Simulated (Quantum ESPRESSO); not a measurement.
# Match the bands to the compounds

ZrSeS and HfSeS in single layers of one structure, both calculated in Quantum ESPRESSO with the PBE functional. They differ in one element alone, Zr and Hf, which stand in one column of the periodic table. Each panel has its zero at its own valence-band top.

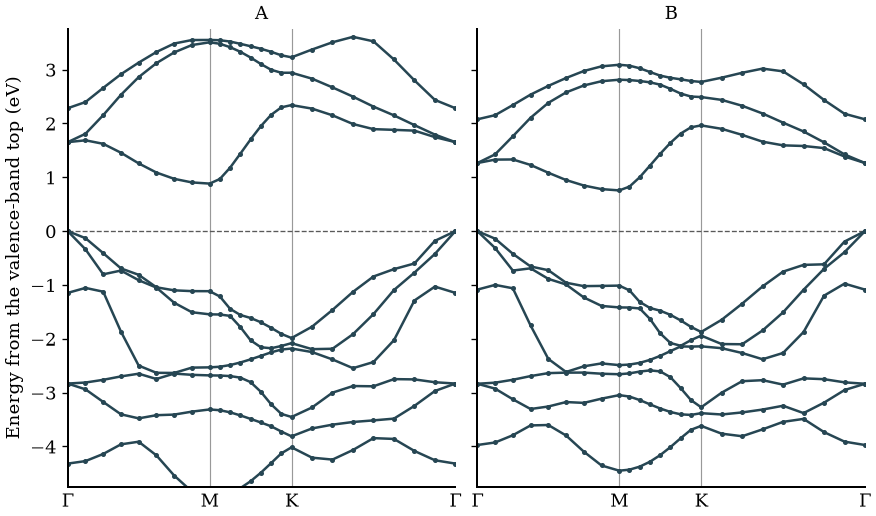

**Which panel shows which compound? The gap rises down the column in these runs.**

A is HfSeS and B is ZrSeS.

```
compound  a (Å)  gap on the path (eV)      kind  valence top  conduction bottom
   ZrSeS   3.75                  0.76  indirect            Γ                  M
   HfSeS   3.72                  0.88  indirect            Γ                  M
```

Both gaps are indirect on this path. Spin–orbit coupling is left out, which matters most for the heaviest of them.

Measured cost of this study's runs, whether or not they are used above (Quantum ESPRESSO's pw.x, PBE, 3 atoms, cutoff 104 Ry), all on 4 MPI ranks of Arm Neoverse V1, shared host:

| run | formula | k-mesh | wall time |
| --- | --- | --- | --- |
| SCF | ZrSeS | 9×9×1 | 50 s |
| bands at fixed density | ZrSeS | – | 26 s |
| SCF | HfSeS | 9×9×1 | 48 s |
| bands at fixed density | HfSeS | – | 29 s |

Each time is that of one step. Some steps read the files of earlier runs, which need not all be listed here.

[This study's Quantum ESPRESSO runs used version 7.5.]
